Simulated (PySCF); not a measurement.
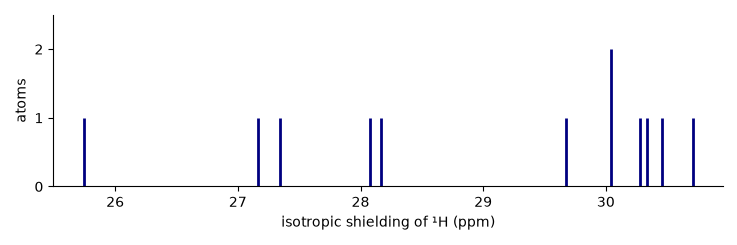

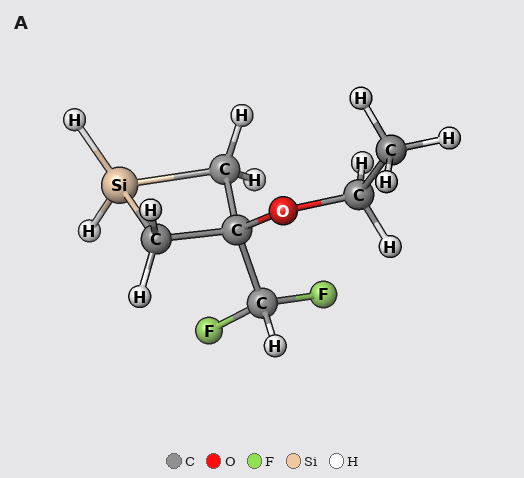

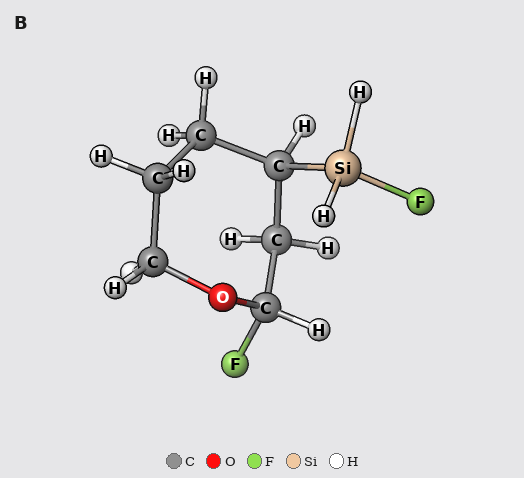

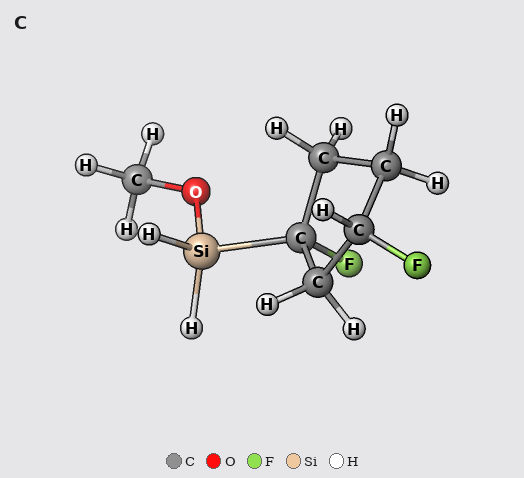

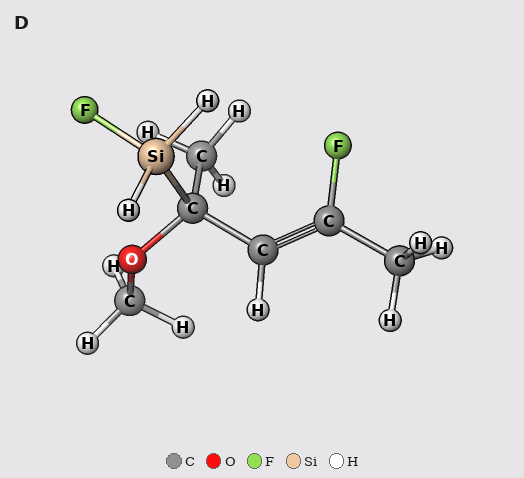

The sticks are computed shieldings of one of the molecules, for one fixed geometry (GFN2-xTB) with near-equal lines merged to their mean. Low shielding means a high chemical shift. Method: GIAO PBE0/pcSseg-1 NMR shielding, non-relativistic, gas phase (PySCF 2.14.0).

Which molecule gives this pattern?

Answer. A, `CCOC1(C(F)F)C[SiH2]C1`. Its 12 H atoms give lines at 25.74, 27.16, 27.34, 28.08, 28.16, 29.68, 30.04 (2 atoms), 30.28, 30.33, 30.46, 30.71 ppm.

The geometry is semi-empirical. Around Si such bond lengths and angles can be off by a tenth of an ångström or more and by several degrees, and values that hang on the shape move with them.

Cost: 4 timed runs behind this (PBE0/pcSseg-1 NMR shielding; inputs of 22 atoms) took 2.4 to 3.1 min of wall time each, on one thread of Intel Xeon at 2.5 GHz. The hosts were shared with other jobs.
